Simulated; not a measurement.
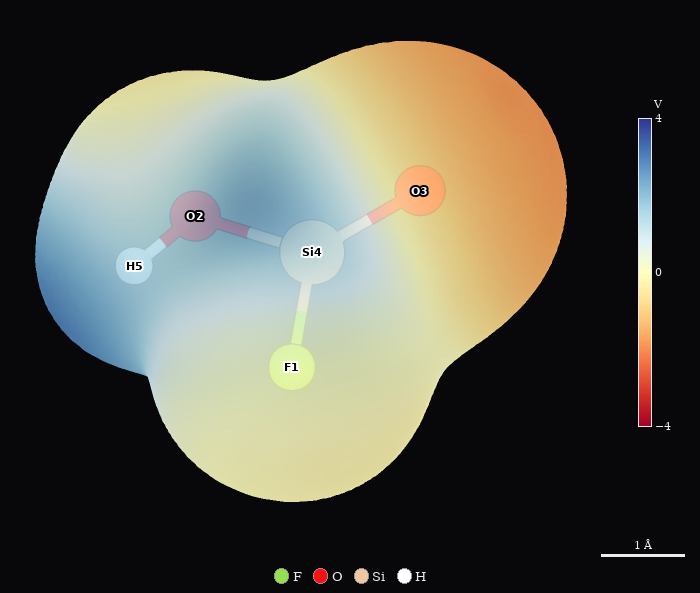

FHO$_{2}$Si (SMILES O=[Si](O)F). The molecular electrostatic potential painted on the density surface at 0.001 e/bohr³, seen at a tilt; red is negative and blue positive.

Geometry: B3LYP/6-31G*.

All numbers below come from isolated molecule in a Gaussian basis; Kohn-Sham density functional theory, functional PBE0.

| atom | x (Å) | y (Å) | z (Å) |
| --- | --- | --- | --- |
| F | 1.7939 | 0.0756 | -0.4306 |
| O | -0.6506 | -0.7423 | -0.6248 |
| O | -0.0130 | 1.1258 | 1.3931 |
| Si | 0.3435 | 0.2334 | 0.2187 |
| H | -0.2507 | -1.2457 | -1.3506 |

### Where is the surface potential most negative and most positive?

The most negative region (about −1.8 V) lies over O3, the most positive (about +3.0 V) over H5. O3 is a likely acceptor of a hydrogen bond.

Time and hardware: the run behind this (5 atoms in its input) needed 13 s on one thread of Intel Xeon at 2.5 GHz (Skylake/Cascade Lake). The host was shared with other jobs. The program was a development build.
